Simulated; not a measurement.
## Hg2Ge (model cell, started as cuprite): phonon inputs changed

Aim: a phonon run on Hg2Ge (model cell, started as cuprite) at the usual settings, then tests of other inputs against it.

Method: DFT PBEsol, scalar-relativistic, plane waves, PAW.

The structure was built from a prototype and need not be the compound's stable phase.

In doubt: the program warns that the response may not be converged on this k-mesh, which bears on the force constants and all frequencies.

**1. The starting structure**

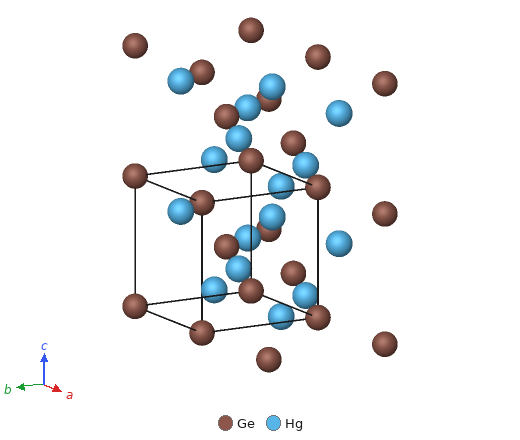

Start, viewed from a free direction; germanium brown, mercury blue. 2×1×2 cells are drawn. Some periodic images of atoms are drawn too.

**2. The dispersion**

The cell comes from relaxations at this level that are not shown. The mesh has a single point along some directions, so zone-edge points there are not solved. Linear response on a 1×1×1 q mesh gives force constants as far as a supercell of that size would.

File input.yaml:

```yaml
crystal:
  lattice:
    - [5.7986974218, 0.0, 0.0]
    - [0.0, 5.7986974218, 0.0]
    - [0.0, 0.0, 5.7986974218]
  atoms:
    - { symbol: Ge, position: [0.0, 0.0, 0.0] }
    - { symbol: Ge, position: [0.5, 0.5, 0.5] }
    - { symbol: Hg, position: [0.25, 0.25, 0.25] }
    - { symbol: Hg, position: [0.75, 0.75, 0.25] }
    - { symbol: Hg, position: [0.75, 0.25, 0.75] }
    - { symbol: Hg, position: [0.25, 0.75, 0.75] }
kpoints:
  mp_grid: { grid: [4, 4, 4] }
hamiltonian:
  xc: pbesol
scf:
  occupations: { method: fixed }
output:
  eigenvalues: true
phonons:
  method: dfpt
  dielectric: true
  rigid_motions: translations
  raman: true
  qmesh: [1, 1, 1]
  temperatures: { t_max: 1000, t_step: 50 }
  qpath:
    path:
      - [[0.0, 0.0, 0.0], [0.0, 0.5, 0.0], [0.5, 0.5, 0.0], [0.0, 0.0, 0.0], [0.5, 0.5, 0.5], [0.0, 0.5, 0.0]]
      - [[0.5, 0.5, 0.5], [0.5, 0.5, 0.0]]
    npoints: 10
```

Launch:

```sh
$ dft run input.yaml --threads 8 --pin off --max-ram 14336MiB --backend cpu --events-out ev --progress --plain --runs-dir out
```

Numbers of over 12 decimals in the logs are rounded to 6 here.

The log of the run:

```text
Warning: phonons: the dynamical matrix that this run interpolates holds no multipole term above the dipole-dipole one, and a site of this crystal is no centre of inversion, so its interpolated transverse optical and acoustic branches and sound speeds can stay off near Gamma, and the density of states and the thermodynamics with them. What a run solves at a wave vector of phonons.qpoints, Gamma apart, where the deck admits one, is free of this, and under fd what a larger phonons.supercell samples
Engine: dft, aarch64-unknown-linux-gnu
Pseudopotentials: kind: paw
Pseudopotential: Ge, paw, valence charge 14, recommended cutoff 420 eV (normal), Ge.paw
Pseudopotential: Hg, paw, valence charge 20, recommended cutoff 420 eV (normal), Hg.paw
Functional definition: PBEsol
  exchange = pbesol_x
  correlation = pbesol_c
Crystal: 6 atoms, lattice volume = 194.981 Å³
Basis set: ecut = 420 eV, 3791 PW (Γ), exchange–correlation on 80×80×80 points (8 copies of the dense FFT grid, shifted against one another)
Bands: 65, of which v1, the nominal top of the filled ones, is band 54 counted from 1 (53 counted from 0)
Symmetry: 48 space group operations
k-points: 24 of 64 (irreducible under 2 space group operations, time reversal used)
Non-local potential: Ge, projectors of the file, l = 0: 2, l = 1: 2, l = 2: 3, l = 3: 1
Non-local potential: Hg, projectors of the file, l = 0: 3, l = 1: 2, l = 2: 2, l = 3: 1
PAW form: soft (Blöchl's): semilocal exchange-correlation on the pseudo side does not see the compensation charge
PAW frozen core: Ge, regenerated for the run's functional, and the local potential with it (the file was generated under x = pbe(κ = 0.804, μ = 0.219515), c = pbe(β = 0.066725))
PAW frozen core: Hg, regenerated for the run's functional, and the local potential with it (the file was generated under x = pbe(κ = 0.804, μ = 0.219515), c = pbe(β = 0.066725))
PAW one-centre angular grid: Ge, 590 points (default); XC on 64 Gauss nodes
PAW one-centre angular grid: Hg, 590 points (default); XC on 64 Gauss nodes
Initial density: superposition of atomic densities (neutral atoms: chi_scale 0, normalization atom), corrected by the library's trained network
Initial wavefunctions: pseudopotential atomic-orbital guess
Functional: x = pbesol(κ = 0.804, μ = 0.123457), c = pbesol(β = 0.046)
SCF iter   1: F=—  HF=-63177.842859 eV  |F-HF|=—  |Δ(HF+E_count)|=         —  Δρ=2.49e-3  dr2=2.66e-2  ethr=1.77e-3  ⟨swp⟩=4.9  Hψ=4949  notcnv=0  defer=210
preconditioner: auto → Resta (q_TF=auto, 2.472 Å⁻¹)  ε∞=3.5  [insulator: Δε(μ)=0.777 eV  Ē_g=14.734 eV  n_scr=56 (ndim 8)  ℏωp=23.2 eV  f_vac=0.202  ε∞_Penn≈3.5]
SCF iter   2: F=—  HF=-63177.838913 eV  |F-HF|=—  |Δ(HF+E_count)|=   3.95e-3  Δρ=1.17e-3  dr2=5.49e-3  ethr=2.47e-5  ⟨swp⟩=2.2  Hψ=2435  notcnv=0  defer=209
SCF iter   3: F=—  HF=-63177.838693 eV  |F-HF|=—  |Δ(HF+E_count)|=   2.21e-4  Δρ=3.27e-4  dr2=4.22e-4  ethr=5.08e-6  ⟨swp⟩=2.0  Hψ=2157  notcnv=0  defer=209
SCF iter   4: F=—  HF=-63177.838979 eV  |F-HF|=—  |Δ(HF+E_count)|=   2.86e-4  Δρ=1.55e-4  dr2=7.32e-5  ethr=3.91e-7  ⟨swp⟩=2.0  Hψ=2114  notcnv=0  defer=194
SCF iter   5: F=—  HF=-63177.839050 eV  |F-HF|=—  |Δ(HF+E_count)|=   7.11e-5  Δρ=3.59e-5  dr2=1.93e-6  ethr=6.78e-8  ⟨swp⟩=2.0  Hψ=2151  notcnv=0  defer=120
SCF iter   6: F=—  HF=-63177.839053 eV  |F-HF|=—  |Δ(HF+E_count)|=   2.46e-6  Δρ=1.63e-5  dr2=4.50e-7  ethr=1.79e-9  ⟨swp⟩=2.0  Hψ=2357  notcnv=0  defer=115
SCF iter   7: F=—  HF=-63177.839053 eV  |F-HF|=—  |Δ(HF+E_count)|=   4.86e-9  Δρ=4.06e-6  dr2=5.10e-8  ethr=4.17e-10  ⟨swp⟩=2.0  Hψ=2357  notcnv=0  defer=115
SCF iter   8: F=—  HF=-63177.839053 eV  |F-HF|=—  |Δ(HF+E_count)|=   5.85e-8  Δρ=1.18e-6  dr2=3.29e-9  ethr=4.72e-11  ⟨swp⟩=2.0  Hψ=2357  notcnv=0  defer=115
SCF iter   9: F=—  HF=-63177.839053 eV  |F-HF|=—  |Δ(HF+E_count)|=   5.49e-9  Δρ=2.20e-7  dr2=1.38e-10  ethr=3.04e-12  ⟨swp⟩=2.0  Hψ=2116  notcnv=0  defer=115
SCF iter  10: F=-63177.839053 eV  HF=-63177.839053 eV  |F-HF|=1.46e-11  |Δ(HF+E_count)|=  9.46e-11  Δρ=3.95e-8  dr2=3.65e-12  ethr=1.00e-12  ⟨swp⟩=12.8  Hψ=8469  notcnv=0
SCF 1 converged in 10 iterations: F = -63177.839053 eV  dr2 = 3.65e-12
  greatest PAW one-centre occupation: 1.000 electrons in one spin orbital (limit 2), on the Hg atom at site 5 (counted from 0), in its partial waves of l = 0
DFPT response loops at Γ: preconditioner auto → none (the input reference at scf.mixing.eps_inf says where Resta's filter doesn't serve); β = 0.50; Broyden in place of MSR1
── the response to a field inside a basis, on 8×8×8 k-points: an SCF that follows is theirs, and a resumed run solves both again ──
Bands: 55, of which v1, the nominal top of the filled ones, is band 54 counted from 1 (53 counted from 0)
k-points: 20
Initial density: handed on by an earlier stage of this run
Initial wavefunctions: pseudopotential atomic-orbital guess (no wavefunctions were taken with the density)
Eigensolver: Dense (20 Hₖ)
SCF iter   1: F=—  HF=-63177.506404 eV  |F-HF|=—  |Δ(HF+E_count)|=         —  Δρ=4.51e-4  dr2=3.36e-4  ethr=1.00e-1
preconditioner: auto → Resta (q_TF=auto, 2.472 Å⁻¹)  ε∞=4.7  [insulator: Δε(μ)=0.788 eV  Ē_g=11.983 eV  n_scr=56 (ndim 8)  ℏωp=23.2 eV  f_vac=0.196  ε∞_Penn≈4.7]
SCF iter   2: F=—  HF=-63177.506356 eV  |F-HF|=—  |Δ(HF+E_count)|=   4.84e-5  Δρ=2.35e-4  dr2=1.20e-4  ethr=3.11e-7
SCF iter   3: F=—  HF=-63177.506346 eV  |F-HF|=—  |Δ(HF+E_count)|=   9.32e-6  Δρ=6.35e-5  dr2=1.20e-5  ethr=1.11e-7
SCF iter   4: F=—  HF=-63177.506344 eV  |F-HF|=—  |Δ(HF+E_count)|=   1.82e-6  Δρ=2.14e-5  dr2=9.94e-7  ethr=1.12e-8
SCF iter   5: F=—  HF=-63177.506345 eV  |F-HF|=—  |Δ(HF+E_count)|=   2.75e-7  Δρ=1.07e-5  dr2=2.40e-7  ethr=9.21e-10
SCF iter   6: F=—  HF=-63177.506345 eV  |F-HF|=—  |Δ(HF+E_count)|=   3.13e-7  Δρ=1.50e-6  dr2=4.54e-9  ethr=2.23e-10
SCF iter   7: F=—  HF=-63177.506345 eV  |F-HF|=—  |Δ(HF+E_count)|=   9.30e-9  Δρ=2.55e-7  dr2=1.67e-10  ethr=4.20e-12
SCF iter   8: F=-63177.506345 eV  HF=-63177.506345 eV  |F-HF|=3.64e-11  |Δ(HF+E_count)|=  2.62e-10  Δρ=7.43e-8  dr2=1.75e-11  ethr=1.00e-12
SCF 1 converged in 8 iterations: F = -63177.506345 eV  dr2 = 1.75e-11
DFPT response loops at Γ: mixed as the last ones told, above
DFPT response loops at Γ: mixed as the last ones told, above
WARN: field response: ε∞ stands inside a basis, on 8×8×8 points; the force constants stand on the 4×4×4 k-mesh, whose period is 8.01 times the interband length at k = (0.0000, 0.0000, 0.0000), direct gap 1.099 eV, under 14: take them and everything formed from them as unconverged, and compare with a denser kpoints.mp_grid
SCF converged after 10 iterations
Free energy (F): -63177.839053 eV
Harris-Foulkes:  -63177.839053 eV  (|F-HF|=1.46e-11)
Internal energy: -63177.839053 eV  (E = F + TS)
E sigma→0 (E₀):  -63177.839053 eV
Fermi energy:    7.380930 eV
--- Per-component energies (eV) ---
  E_band       = -2426.475019
  E_kinetic    = 2639.588050
  E_local      = -18934.411969  (includes V_loc(G=0)·N_el)
  E_nonlocal   = 1141.196784
  E_hartree    = 8152.360450
  E_xc         = -1024.209292
  E_vxc        = -1173.905891  (∫ρ·V_xc dr)
  E_paw        = -43160.740664  (= ΣΔE_a)
  E_vpaw       = -2403.666874  (= ΣTr[D̂ρ^β])
  E_aug_tail   = 0.004170  (compensation charges beyond the density's cutoff)
  E_ewald      = -11994.777060
  E_core_change = 3.150478  (= ΣΔE_core)
  E_smearing   = -0.000000  (= −TS)
  E_closure    = -0.000000  (closes the sum)
  Σ components = -63177.839053   (vs F -63177.839053, Δ=0.00e0)
--- Band table (eV; the first three rows and the last of 24) ---
  k-point 0: bands = [... 50 lower, 4.2325, 6.9989, 6.9989, 6.9989, 8.0981, 8.0981, 8.2704, 12.0665, ... 7 higher]
  k-point 1: bands = [... 50 lower, 4.2189, 5.6758, 7.0796, 7.0796, 8.4761, 9.0753, 9.7066, 11.0061, ... 7 higher]
  k-point 2: bands = [... 50 lower, 4.3118, 4.3118, 7.1495, 7.1495, 9.5235, 9.5235, 10.9393, 10.9393, ... 7 higher]
  k-point 23: bands = [... 50 lower, 3.5603, 5.6465, 5.6465, 5.6465, 10.2147, 10.5887, 10.5887, 10.5887, ... 7 higher]
--- Phonons (Γ-DFPT): 2 representative perturbations + reference, on 24 of 64 k-points (Σ response iterations 7) ---
  k mesh reduced under 2 symmetry operations, with k and −k counted as one. Each operation leaves every solved perturbation unchanged. A smaller set is not considered because the run solves the response to a homogeneous field
  ASR residual: 2.509e-5 → 0.000e0 eV/Å²; symmetrization residual: 5.733e-6 eV/Å²
  ASR residual per site (eV/Å²): 2.51e-5 2.51e-5 2.22e-5 2.22e-5 2.22e-5 2.22e-5
  Γ frequencies (cm⁻¹): 0.00 0.00 0.00 15.21 15.21 15.21 56.49 56.49 56.49 62.92 62.92 142.82 183.91 183.91 183.91 240.29 240.29 240.29
  ε∞ (high-frequency dielectric tensor):
       13.643058     0.000000     0.000000
        0.000000    13.643058    -0.000000
        0.000000    -0.000000    13.643058
  ε⁰ (static dielectric tensor: ions relaxed, cell fixed):
       17.490877     0.000000     0.000000
        0.000000    17.490877    -0.000000
        0.000000    -0.000000    17.490877
  ε⁰ − ε∞ (ionic part):
        3.847819     0.000000     0.000000
        0.000000     3.847819    -0.000000
        0.000000    -0.000000     3.847819
  softest optical mode at Γ: 15.21 cm⁻¹; the repairs (sum rule, projections) moved no ω² at Γ by more than (0.69 cm⁻¹)²
  Born effective charges Z* (e; rows j = field, columns β = displacement):
    site 0:
        -0.31215    0.00000   -0.00000
        -0.00000   -0.31215   -0.00000
         0.00000   -0.00000   -0.31215
    site 1:
        -0.31215    0.00000    0.00000
        -0.00000   -0.31215   -0.00000
         0.00000   -0.00000   -0.31215
    site 2:
         0.15608    1.32386    1.32386
         1.32386    0.15608    1.32386
         1.32386    1.32386    0.15608
    site 3:
         0.15608    1.32386   -1.32386
         1.32386    0.15608   -1.32386
        -1.32386   -1.32386    0.15608
    site 4:
         0.15608   -1.32386    1.32386
        -1.32386    0.15608   -1.32386
         1.32386   -1.32386    0.15608
    site 5:
         0.15608   -1.32386   -1.32386
        -1.32386    0.15608    1.32386
        -1.32386    1.32386    0.15608
  Z* charge neutrality: 1.523e-1 e pre-enforcement
  solved inside a basis spanned on kpoints, on 8×8×8 k-points transformed towards the longest dipole: ε∞ is read to err by 1.2e-1, Z* by 6.5e-2 e (field_mesh: kpoints solves on kpoints); Z* is corrected for what the basis lacks
  Raman tensors (in the event stream and the table raman_tensors.tsv): an entry may err by 6.1e1 Å², one of the second-order susceptibility by 2.3e-17 pm/V (basis, points and sum rule); their sum over the sites missed zero by 7.105e-15 Å² ahead of its enforcement
  optical modes at Γ without the LO–TO term, one row a degenerate level:
      ω (cm⁻¹)  modes    IR ((D/Å)²/amu)  static Raman (Å⁴/amu)  depolarisation
         15.21      3             0.0000                 0.0000               —
         56.49      3             3.2690                 0.0000               —
         62.92      2             0.0000                 0.0000               —
        142.82      1             0.0000                 0.0000               —
        183.91      3             0.0000              2558.6932           0.750
        240.29      3             1.7881                 0.0000               —
  optical modes at Γ + LO–TO along q̂ = [1.0000, 0.0000, 0.0000]:
      ω (cm⁻¹)  modes    IR ((D/Å)²/amu)  static Raman (Å⁴/amu)  depolarisation
         15.21      3             0.0000                 0.0000               —
         56.49      2             2.1794                 0.0000               —
         62.92      2             0.0000                 0.0000               —
         63.70      1             1.0704                 0.0000               —
        142.82      1             0.0000                 0.0000               —
        183.91      3             0.0000              2558.6932           0.750
        240.29      2             1.1920                 0.0000               —
        241.30      1             0.6153                 0.0000               —
  optical modes at Γ + LO–TO along q̂ = [0.0000, 1.0000, 0.0000]:
      ω (cm⁻¹)  modes    IR ((D/Å)²/amu)  static Raman (Å⁴/amu)  depolarisation
         15.21      3             0.0000                 0.0000               —
         56.49      2             2.1794                 0.0000               —
         62.92      2             0.0000                 0.0000               —
         63.70      1             1.0704                 0.0000               —
        142.82      1             0.0000                 0.0000               —
        183.91      3             0.0000              2558.6932           0.750
        240.29      2             1.1920                 0.0000               —
        241.30      1             0.6153                 0.0000               —
  optical modes at Γ + LO–TO along q̂ = [0.0000, 0.0000, 1.0000]:
      ω (cm⁻¹)  modes    IR ((D/Å)²/amu)  static Raman (Å⁴/amu)  depolarisation
         15.21      3             0.0000                 0.0000               —
         56.49      2             2.1794                 0.0000               —
         62.92      2             0.0000                 0.0000               —
         63.70      1             1.0704                 0.0000               —
        142.82      1             0.0000                 0.0000               —
        183.91      3             0.0000              2558.6932           0.750
        240.29      2             1.1920                 0.0000               —
        241.30      1             0.6153                 0.0000               —
--- Phonons (arbitrary-q DFPT): 1 irreducible q on the 1×1×1 mesh ---
  q = [0.0000, 0.0000, 0.0000] (star 1, of the zone-centre solve; hermiticity 8.58e-7, symmetrization 2.47e-7): -0.00 0.00 0.00 15.21 15.21 15.21 56.49 56.49 56.49 62.92 62.92 142.82 183.91 183.91 183.91 240.29 240.29 240.29
  sum rule: each row above includes the acoustic sum rule's correction from the zone centre's row sums; it moved no ω² by more than (0.31 cm⁻¹)²
  mesh force constants: q→R imaginary residual 0.00e0; ASR residual 2.509e-5 → 0.000e0 eV/Å²; symmetrization residual 5.329e-15 eV/Å²
  interpolated dispersion: 63 rows × 18 modes
  density of states and harmonic sums: on the 11×11×11 q-mesh, interpolated from the force constants of a 1×1×1 supercell (with the dipole–dipole term)
  largest difference from the sums on the solved wave vectors: F 5.49e-1 eV, S 7.33e-4 and C_V 1.84e-4 eV/K
  zero-point energy: 0.112913 eV/cell   skipped modes (ω ≤ 0): 56, of them read as no rigid motion or as one in doubt: 53 (8.565e-1 modes/cell left out, lowest -17.45 cm⁻¹)   left out of the sums: 4.77e-2 of the cell's modes: C_V's classical limit lies that fraction below 3 k_B per atom; for a crystal, a wire or a layer, F and S can be off by more, and a phonons.interpolated_qmesh denser along its periods is the remedy for the sampling
```

It took 5.4 min on 8 threads of Arm Neoverse V1, shared host; peak memory 2.4 GiB; 38 min of CPU time.

In the SCF lines HF is the Harris–Foulkes energy and dr2 the Hartree energy of the density residual, in eV; the loop may stop once dr2 is under the threshold and the program's other checks hold. Hψ counts applications of the Hamiltonian.

Numbers from this step:

```yaml
gap_on_the_k_mesh: 0.7171 eV
volume_per_atom: 32.50 Å³
sum_rule_residual_before_enforcement: 2.51e-5 eV/Å²
miss_of_the_charge_sum_rule: 0.1523 e
estimated_error_of_the_dielectric_tensor: 0.1249
estimated_error_of_the_born_charges: 0.06471 e
point_group: m-3m
highest_optical_mode_at_the_zone_centre_no_lo_to_term: 240.3 cm⁻¹
lowest_optical_zone_centre_mode: 15.21 cm⁻¹
mean_high_frequency_dielectric_constant: 13.64
largest_born_charge_third_of_the_trace: -0.3122 e
mean_static_dielectric_constant: 17.49
top_of_the_zone_centre_spectrum_with_the_field: 241.3 cm⁻¹
lowest_mode_on_the_q_mesh_acoustic_modes_at_gamma_apart: 15.21 cm⁻¹
highest_frequency_at_a_solved_wavevector_no_lo_to_term_at_gamma: 240.3 cm⁻¹
```

Frequencies (cm⁻¹) solved at each irreducible wavevector; negative means imaginary. Frequencies by wavevector, by row:

```csv
q in reciprocal lattice units,star,mode 1,mode 2,mode 3,mode 4,mode 16,mode 17,mode 18
0 0 0,1,0,0,0,15.2,240.3,240.3,240.3
```

Symmetry leaves 1 wavevectors to solve. The lowest mode among them, the acoustic zeros apart, lies at Γ and is real, 15.2 cm⁻¹.

The log warns of the k mesh: “the force constants stand on the 4×4×4 k-mesh, whose period is 8.01 times the interband length at k = (0.0000, 0.0000, 0.0000), direct gap 1.099 eV, under 14: take them and everything formed from them as unconverged”.

[end of part 1 of 2]

[Logs are printed without paths, hosts, clocks, repeated set-up lines and the standing remarks that a program may print on its own settings, such as how far it seeks lower states.]

[Hosts, paths, dates, database ids (printed as entryN), source tags and the programs' standing remarks are cut or masked in the printed files.]
